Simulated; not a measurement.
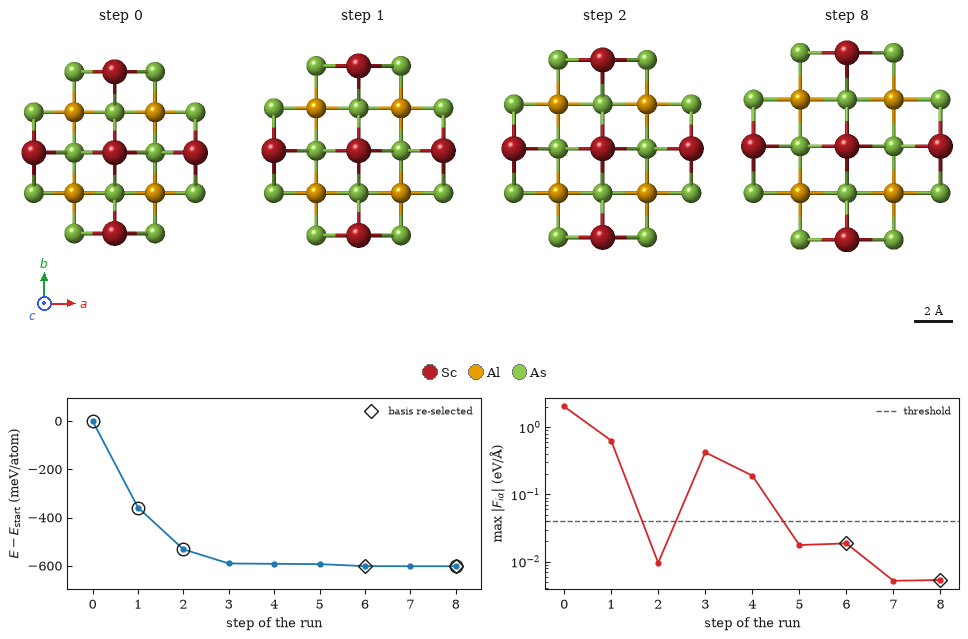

Frames of a relaxation of a crystal of Sc$_{2}$AlAs$_{3}$ (a generated structure, set up in P4/mmm) (coarse preliminary run), marked on the history of the run. The picture is a ball-and-stick view of the cell of the calculation, seen along the c axis.

Method: DFT PBE, scalar-relativistic, plane waves, PAW. Settings: plane-wave cutoff 420 eV; k-point mesh 4 × 4 × 2; occupations gaussian; smearing width 0.1 eV; no spin polarisation; cell and atoms relaxed; force threshold 0.04 eV/Å; at most 70 steps.

Describe the path.

The largest moves relative to the cell, 0.15 Å, are those of Sc atoms. Al and As stay in place. The volume changes by +34.4 %, with a = b 4.287 → 4.959 Å (+15.7 %), c 7.902 → 7.938 Å (+0.5 %). Some distances before and after: As–As 3.031 → 3.507 Å, Al–As 2.143 → 2.480 Å, Sc–Sc 3.290 → 3.000 Å, As–Sc 2.702 → 2.898 Å. Among the angles between lasting bonds that change: As–Sc–As 105.0° → 117.7°, Sc–As–Sc 75.0° → 62.3°, Sc–As–Sc 105.0° → 117.7°. The space group stays P4/mmm (No. 123). Over 6 accepted moves (8 points after the start) the energy falls by 602 meV per atom. The largest force component goes from 2 to 0.0053 eV/Å. Pressure: 22.80 GPa at the start and 0.06 GPa at the end. At 2 points the geometry stayed and the basis and grid were re-selected for the new cell (energy shift of 8.3 meV per atom at most each time). Energy changes below include the shifts from bases selected anew. From step 0 to 1: Sc atoms move most (0.07 Å), volume +12.5 %, energy −358 meV per atom. From step 1 to 2: Sc atoms move most (0.06 Å), volume +9.3 %, energy −173 meV per atom. From step 2 to 8: Sc atoms move most (0.02 Å), volume +9.3 %, energy −70.1 meV per atom.

Limits of the set-up: the k-point mesh may be coarse for a cell with partly filled bands.

The PBE cell relaxation behind this (6 atoms in its input) took 47 s (wall time) on one thread of Intel Xeon Platinum 8488C (Sapphire Rapids), with a peak memory of 0.52 GiB. Command: `dft run input.yaml --threads 1 --pin off --max-ram 2560MiB --backend cpu --events-out ev --progress --plain --runs-dir out`. The host was shared, and the program was a development build.
